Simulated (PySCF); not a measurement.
**C₆H₁₀O: a tour of settings**

Aim: see how C₆H₁₀O (`C=C[C@@H]1CCCO1`) answers to the choice of functional, basis, grid and SCF options, and what happens with inputs that are wrong on purpose.

Programs: PySCF 2.14.0, with density-fitted response routines of our own. Each step states its level of theory. These are calculated values for one molecule in the gas phase, unless marked as measured. Atoms are numbered from 0 throughout.

## 1. The starting structure

17 atoms, charge 0, multiplicity 1; geometry from: GFN2-xTB.

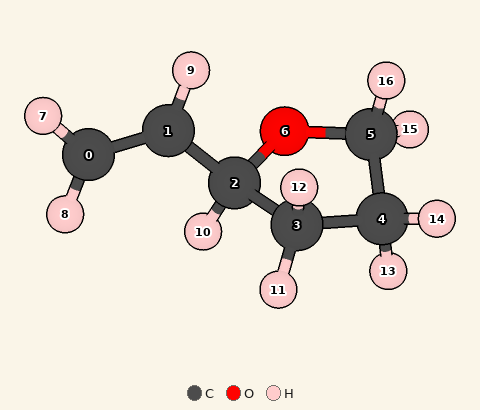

As it starts; carbon dark grey, oxygen red, hydrogen pink, atoms numbered.

## 2. Spin-spin couplings: BP86/6-31G*

Job settings and geometry (Å):

```
{"job": {"kind": "j", "xc": "BP86", "basis": "6-31G*", "scf": {"conv": 1e-11}}, "charge": 0, "multiplicity": 1}
C      2.793191     0.282403    -0.518543
C      1.508868     0.567439    -0.614584
C      0.474941     0.147688     0.387840
C     -0.380199    -1.024935    -0.136348
C     -1.770488    -0.688640     0.395034
C     -1.745170     0.836299     0.325975
O     -0.428317     1.215274     0.669730
H      3.503047     0.583708    -1.269503
H      3.188454    -0.270066     0.318198
H      1.122370     1.129450    -1.453786
H      0.966317    -0.124625     1.332624
H     -0.004163    -1.984857     0.208803
H     -0.380411    -1.019798    -1.227947
H     -1.870598    -1.014714     1.430740
H     -2.573899    -1.121480    -0.196118
H     -2.425888     1.319427     1.029838
H     -1.985056     1.179455    -0.691863
```

Method: BP86/6-31G* indirect spin-spin coupling, non-relativistic, gas phase.

The run is started by

```sh
> OMP_NUM_THREADS=1 python probes_run.py task.json out
```

One launch serves the whole session: the jobs run in the order shown.

Log:

```text
final grid: 132176 points
cycle   1  E = -309.6930940566  dE =  7.158e-01  |g| = 7.428e-01  |ddm| = 3.756e+00
cycle   2  E = -309.4706820940  dE =  2.224e-01  |g| = 1.275e+00  |ddm| = 2.496e+00
cycle   3  E = -309.8122552099  dE = -3.416e-01  |g| = 2.271e-01  |ddm| = 1.860e+00
cycle   4  E = -309.8231413896  dE = -1.089e-02  |g| = 4.987e-02  |ddm| = 2.663e-01
cycle   5  E = -309.8235324238  dE = -3.910e-04  |g| = 2.831e-02  |ddm| = 6.256e-02
cycle   6  E = -309.8237075920  dE = -1.752e-04  |g| = 1.225e-02  |ddm| = 3.454e-02
cycle   7  E = -309.8237468911  dE = -3.930e-05  |g| = 2.291e-03  |ddm| = 1.284e-02
cycle   8  E = -309.8237481728  dE = -1.282e-06  |g| = 4.025e-04  |ddm| = 2.716e-03
cycle   9  E = -309.8237482173  dE = -4.452e-08  |g| = 4.852e-05  |ddm| = 5.336e-04
cycle  10  E = -309.8237482178  dE = -5.500e-10  |g| = 1.793e-05  |ddm| = 8.414e-05
cycle  11  E = -309.8237482179  dE = -4.832e-11  |g| = 1.208e-05  |ddm| = 3.280e-05
cycle  12  E = -309.8237482179  dE = -3.672e-11  |g| = 1.712e-06  |ddm| = 1.457e-05
cycle  13  E = -309.8237482179  dE = -6.821e-13  |g| = 4.611e-07  |ddm| = 2.379e-06
converged SCF energy = -309.8237482179

Indirect spin-spin couplings (Hz)
  i      j    bonds     total        FC       PSO       DSO        SD
  0 C    1 C    1     83.027    90.915    -8.042     0.153         -
  0 C    2 C    2      2.193     2.342    -0.140    -0.008         -
  0 C    3 C    3      3.468     3.402     0.094    -0.028         -
  0 C    4 C    4      0.293     0.304     0.054    -0.064         -
  0 C    6 O    3     -2.651    -2.586    -0.097     0.031         -
  0 C    7 H    1    154.949   153.991     0.296     0.662         -
  0 C    8 H    1    153.169   152.185     0.278     0.706         -
  0 C    9 H    2     -0.577     1.051    -1.111    -0.517         -
  0 C   10 H    3      4.033     4.212    -0.248     0.068         -
  0 C   15 H    5      0.400     0.497     0.208    -0.305         -
  1 C    2 C    1     60.685    61.673    -1.277     0.288         -
  1 C    3 C    2     -0.512    -0.457    -0.103     0.047         -
  1 C    4 C    3      1.263     1.295     0.019    -0.052         -
  1 C    5 C    3      0.729     0.714     0.057    -0.042         -
  1 C    6 O    2     -3.744    -3.942     0.222    -0.024         -
  1 C    7 H    2     -2.601    -0.840    -1.255    -0.506         -
  1 C    8 H    2     -2.231    -0.366    -1.391    -0.474         -
  1 C    9 H    1    153.134   152.234    -0.129     1.029         -
  1 C   10 H    2      2.542     2.764    -0.207    -0.015         -
  1 C   11 H    3      1.070     1.109     0.069    -0.107         -
  1 C   12 H    3      5.507     5.332    -0.150     0.325         -
  1 C   13 H    4     -0.315    -0.215     0.197    -0.297         -
  1 C   14 H    4     -0.397    -0.310     0.172    -0.259         -
  1 C   15 H    4     -0.467    -0.345     0.232    -0.354         -
  2 C    3 C    1     45.673    45.904    -0.518     0.286         -
  2 C    4 C    2      2.040     2.101    -0.116     0.055         -
  2 C    5 C    2     -1.256    -1.028    -0.235     0.008         -
  2 C    6 O    1     19.557    20.085    -0.362    -0.166         -
  2 C    7 H    3     10.585    10.792     0.181    -0.388         -
  2 C    8 H    3      6.541     6.562    -0.163     0.142         -
  2 C    9 H    2      2.687     2.826    -0.111    -0.028         -
  2 C   10 H    1    154.727   153.659    -0.282     1.351         -
  2 C   11 H    2      1.139     1.178    -0.079     0.040         -
  2 C   12 H    2     -2.066    -2.009    -0.140     0.083         -
  2 C   13 H    3      0.249     0.288    -0.051     0.013         -
  2 C   14 H    3      6.186     6.323     0.261    -0.398         -
  2 C   15 H    3      7.125     7.339     0.282    -0.497         -
  2 C   16 H    3     -0.422    -0.297     0.059    -0.184         -
  3 C    4 C    1     42.089    42.242    -0.389     0.236         -
  3 C    5 C    2      0.194     0.266    -0.120     0.049         -
  3 C    6 O    2     -0.375    -0.521     0.155    -0.009         -
  3 C    7 H    4     -1.385    -1.313     0.160    -0.232         -
  3 C    8 H    4     -1.330    -1.328     0.038    -0.040         -
  3 C    9 H    3      1.365     1.385    -0.010    -0.010         -
  3 C   10 H    2     -0.490    -0.416    -0.073    -0.001         -
  3 C   11 H    1    144.734   143.156     0.585     0.993         -
  3 C   12 H    1    144.595   142.960     0.582     1.054         -
  3 C   13 H    2     -1.998    -1.947     0.019    -0.069         -
  3 C   14 H    2     -1.453    -1.411     0.088    -0.131         -
  3 C   15 H    3      5.489     5.635     0.320    -0.467         -
  3 C   16 H    3      0.919     0.939     0.006    -0.026         -
  4 C    5 C    1     41.133    41.450    -0.563     0.246         -
  4 C    6 O    2      0.096    -0.334     0.439    -0.009         -
  4 C    7 H    5     -0.178    -0.094     0.170    -0.254         -
  4 C    8 H    5     -0.185    -0.133     0.131    -0.183         -
  4 C   10 H    3      0.155     0.191     0.083    -0.120         -
  4 C   11 H    2     -1.974    -1.941     0.099    -0.132         -
  4 C   12 H    2     -1.790    -1.748     0.020    -0.062         -
  4 C   13 H    1    144.006   142.345     0.672     0.989         -
  4 C   14 H    1    141.114   139.462     0.704     0.948         -
  4 C   15 H    2     -0.585    -0.477     0.034    -0.142         -
  4 C   16 H    2      0.453     0.579    -0.049    -0.077         -
  5 C    6 O    1     18.878    19.323    -0.300    -0.145         -
  5 C    7 H    5      0.330     0.422     0.165    -0.257         -
  5 C    8 H    5      0.154     0.235     0.179    -0.260         -
  5 C   10 H    3      1.755     1.917     0.239    -0.401         -
  5 C   11 H    3      6.200     6.341     0.308    -0.448         -
  5 C   12 H    3      0.253     0.319    -0.057    -0.009         -
  5 C   13 H    2     -2.766    -2.623    -0.099    -0.044         -
  5 C   14 H    2      1.357     1.414     0.030    -0.087         -
  5 C   15 H    1    151.125   150.133    -0.063     1.055         -
  5 C   16 H    1    147.271   146.219    -0.047     1.099         -
  6 O    7 H    4     -0.354    -0.386    -0.109     0.142         -
  6 O    8 H    4      0.427     0.376    -0.044     0.095         -
  6 O    9 H    3     -1.285    -1.338     0.131    -0.078         -
  6 O   10 H    2     -8.770    -8.394    -0.374    -0.002         -
  6 O   11 H    3     -1.626    -1.740    -0.124     0.238         -
  6 O   12 H    3      0.166     0.187    -0.135     0.114         -
  6 O   13 H    3      0.153     0.110    -0.005     0.048         -
  6 O   14 H    3     -2.185    -2.389    -0.062     0.266         -
  6 O   15 H    2    -11.451   -10.943    -0.549     0.041         -
  6 O   16 H    2     -4.533    -4.227    -0.368     0.062         -
  7 H    8 H    2     -2.038    -0.723     2.081    -3.396         -
  7 H    9 H    3      9.209     9.912    -0.114    -0.589         -
  7 H   10 H    4     -1.608    -0.887     0.809    -1.530         -
  7 H   11 H    5     -0.281     0.116     0.474    -0.870         -
  7 H   12 H    5     -0.169     0.097     0.276    -0.542         -
  7 H   13 H    6     -0.393    -0.011     0.615    -0.997         -
  7 H   14 H    6     -0.440    -0.096     0.552    -0.895         -
  7 H   15 H    6     -0.363     0.040     0.643    -1.045         -
  7 H   16 H    6     -0.330    -0.059     0.381    -0.652         -
  8 H    9 H    3     13.777    15.589     1.381    -3.193         -
  8 H   10 H    4     -0.399    -0.936    -1.206     1.743         -
  8 H   11 H    5      0.153     0.086    -0.268     0.335         -
  8 H   12 H    5     -0.326    -0.015     0.333    -0.644         -
  8 H   13 H    6     -0.173    -0.005     0.289    -0.457         -
  8 H   14 H    6     -0.417    -0.088     0.569    -0.898         -
  8 H   15 H    6     -0.420    -0.055     0.615    -0.981         -
  8 H   16 H    6     -0.425    -0.040     0.606    -0.991         -
  9 H   10 H    3      5.818     6.912     1.518    -2.612         -
  9 H   11 H    4     -0.682    -0.130     0.826    -1.378         -
  9 H   13 H    5     -0.313     0.155     0.894    -1.363         -
  9 H   15 H    5     -0.334     0.084     0.705    -1.123         -
  9 H   16 H    5      0.358     0.016    -0.683     1.025         -
 10 H   11 H    3      5.547     5.451    -0.539     0.634         -
 10 H   12 H    3      7.281     8.255     1.326    -2.300         -
 10 H   14 H    4     -1.355    -0.670     1.151    -1.836         -
 10 H   15 H    4     -1.247    -0.671     0.861    -1.436         -
 10 H   16 H    4     -0.518     0.316     1.415    -2.248         -
 11 H   12 H    2    -13.547   -12.741     1.127    -1.934         -
 11 H   13 H    3      5.954     6.075    -0.260     0.138         -
 11 H   14 H    3     -0.336     0.267     0.566    -1.169         -
 11 H   16 H    4     -1.099    -0.381     1.155    -1.873         -
 12 H   13 H    3      9.877    10.949     1.503    -2.575         -
 12 H   14 H    3      5.768     5.872    -0.286     0.182         -
 12 H   15 H    4     -1.138    -0.381     1.140    -1.897         -
 13 H   14 H    2    -12.684   -11.785     1.281    -2.180         -
 13 H   15 H    3      6.039     6.177    -0.270     0.132         -
 13 H   16 H    3      8.671     9.798     1.495    -2.622         -
 14 H   15 H    3     -0.388     0.201     0.561    -1.150         -
 14 H   16 H    3      3.386     3.485    -0.262     0.163         -
 15 H   16 H    2     -9.239    -8.321     1.038    -1.955         -
```

Run time: 24 s. Hardware: 1 thread of Intel Xeon at 2.70GHz, shared host; peak memory 0.47 GiB.

The basis is not made for couplings: without tight functions at the nuclei these values are rough.

Couplings of 1 Hz or more, nine at most for each number of bonds (isotopes 13C, 1H, 17O):

| pair | bonds | J (Hz) | Fermi contact (Hz) | dihedral (°) |
| --- | --- | --- | --- | --- |
| C0–H7 | 1 | 154.9 | 154.0 | – |
| C2–H10 | 1 | 154.7 | 153.7 | – |
| C0–H8 | 1 | 153.2 | 152.2 | – |
| C1–H9 | 1 | 153.1 | 152.2 | – |
| C5–H15 | 1 | 151.1 | 150.1 | – |
| C5–H16 | 1 | 147.3 | 146.2 | – |
| C3–H11 | 1 | 144.7 | 143.2 | – |
| C3–H12 | 1 | 144.6 | 143.0 | – |
| C4–H13 | 1 | 144.0 | 142.3 | – |
| H11–H12 | 2 | -13.5 | -12.7 | – |
| H13–H14 | 2 | -12.7 | -11.8 | – |
| O6–H15 | 2 | -11.5 | -10.9 | – |
| H15–H16 | 2 | -9.2 | -8.3 | – |
| O6–H10 | 2 | -8.8 | -8.4 | – |
| O6–H16 | 2 | -4.5 | -4.2 | – |
| C1–O6 | 2 | -3.7 | -3.9 | – |
| C5–H13 | 2 | -2.8 | -2.6 | – |
| C2–H9 | 2 | 2.7 | 2.8 | – |
| H8–H9 | 3 | 13.8 | 15.6 | 179 |
| C2–H7 | 3 | 10.6 | 10.8 | 179 |
| H12–H13 | 3 | 9.9 | 10.9 | 161 |
| H7–H9 | 3 | 9.2 | 9.9 | -1 |
| H13–H16 | 3 | 8.7 | 9.8 | -161 |
| H10–H12 | 3 | 7.3 | 8.3 | -147 |
| C2–H15 | 3 | 7.1 | 7.3 | 147 |
| C2–H8 | 3 | 6.5 | 6.6 | -1 |
| C5–H11 | 3 | 6.2 | 6.3 | 155 |
| H7–H10 | 4 | -1.6 | -0.9 | – |
| C3–H7 | 4 | -1.4 | -1.3 | – |
| H10–H14 | 4 | -1.4 | -0.7 | – |
| C3–H8 | 4 | -1.3 | -1.3 | – |
| H10–H15 | 4 | -1.2 | -0.7 | – |
| H12–H15 | 4 | -1.1 | -0.4 | – |
| H11–H16 | 4 | -1.1 | -0.4 | – |

The spin-dipole term was not solved, so all couplings lack that part.

The response was solved for the nuclei of C, H alone, so couplings that need other nuclei can be missing.

Quadrupole couplings from the field gradients of the same density:

| atom | isotope | eQq/h (MHz) | η |
| --- | --- | --- | --- |
| O6 | 17O | -10.7 | 1.00 |

(Part 1 of 2 ends here.)
